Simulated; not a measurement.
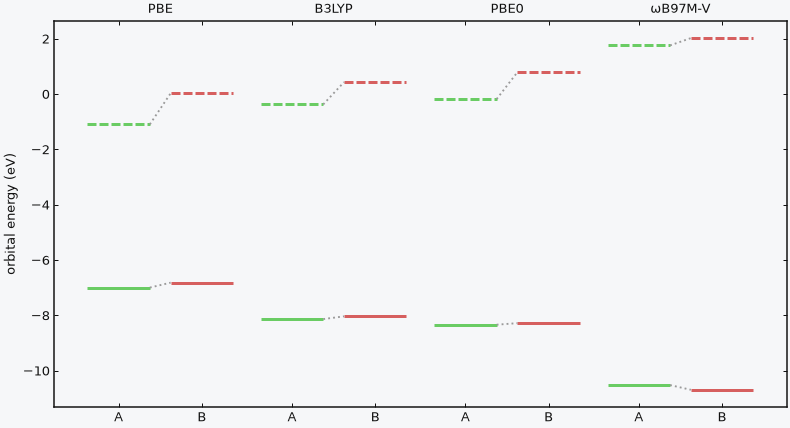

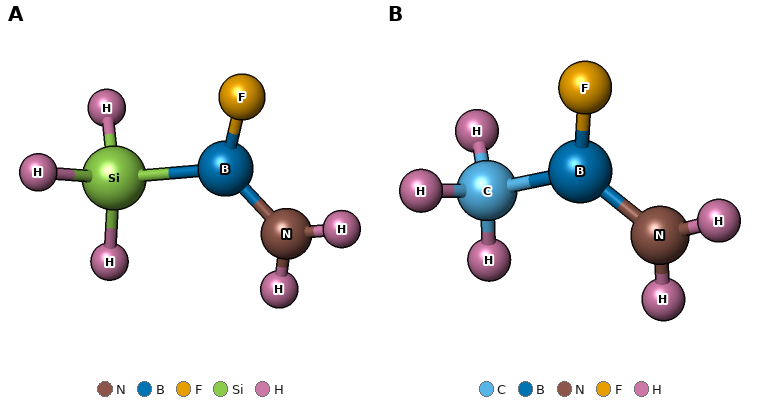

One change: A, BSiNH₅F (SMILES NB(F)[SiH3]), becomes B, CH₅BFN (SMILES CB(N)F). SiH₃ on B is replaced by CH₃. HOMO (solid) and LUMO (dashed) computed in def2-TZVPP at PBE0-D4/def2-TZVP geometries, both minima by their frequencies, gas phase. Empty levels above zero depend strongly on the basis.

### What does the change do to HOMO and LUMO?

PBE: the HOMO rises by 0.18 eV, the LUMO rises by 1.12 eV, and the separation goes from 5.90 to 6.85 eV. B3LYP: the HOMO rises by 0.10 eV, the LUMO rises by 0.81 eV, and the separation goes from 7.76 to 8.47 eV. PBE0: the HOMO rises by 0.06 eV, the LUMO rises by 0.97 eV, and the separation goes from 8.16 to 9.07 eV. ωB97M-V: the HOMO falls by 0.17 eV, the LUMO rises by 0.26 eV, and the separation goes from 12.28 to 12.71 eV.

### Do the functionals agree on the effect?

Not on every direction; the HOMO shift lies between −0.17 and 0.18 eV and the LUMO shift between 0.26 and 1.12 eV, while the separations themselves differ by up to 6.4 eV between functionals.
